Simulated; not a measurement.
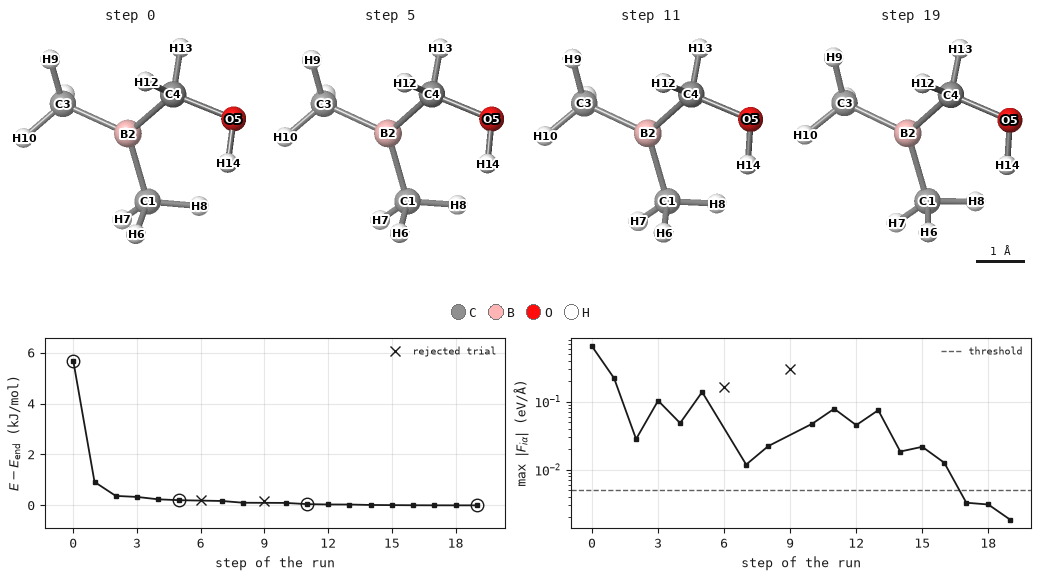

Frames of a relaxation of C₃H₉BO, marked on the history of the run. A ball-and-stick model, seen from a free direction.

The start comes from PBE-D4/def2-SVP.

Computed with RKS PBE0-D4/def2-TZVP. Set-up: force threshold 0.005 eV/Å; at most 150 steps.

**Describe the path.**

The energy falls by 5.68 kJ/mol in 17 accepted moves (19 points after the start). The largest force component goes from 0.65 to 0.0018 eV/Å. The line search rejected the trial steps at points 6, 9 of the run, counted from 0. An H atom moves most after the best rigid fit: 0.28 Å. By element the largest moves are H 0.28 Å, O 0.14 Å, C 0.07 Å, B 0.02 Å. Among the contacts that change: C–H 1.128 → 1.107 Å, C–H 1.108 → 1.091 Å, H–O 0.974 → 0.959 Å, B–C 1.580 → 1.566 Å. Bond angles that change, for instance: B–C–H 106.7° → 109.5°. The run took 100 s on 4 threads of Arm Neoverse N1, on a shared host. From step 0 to 5: H atoms move most (0.09 Å), energy −5.48 kJ/mol. From step 5 to 11: H atoms move most (0.09 Å), energy −0.15 kJ/mol. From step 11 to 19: an H atom moves most (0.10 Å), energy −0.05 kJ/mol.
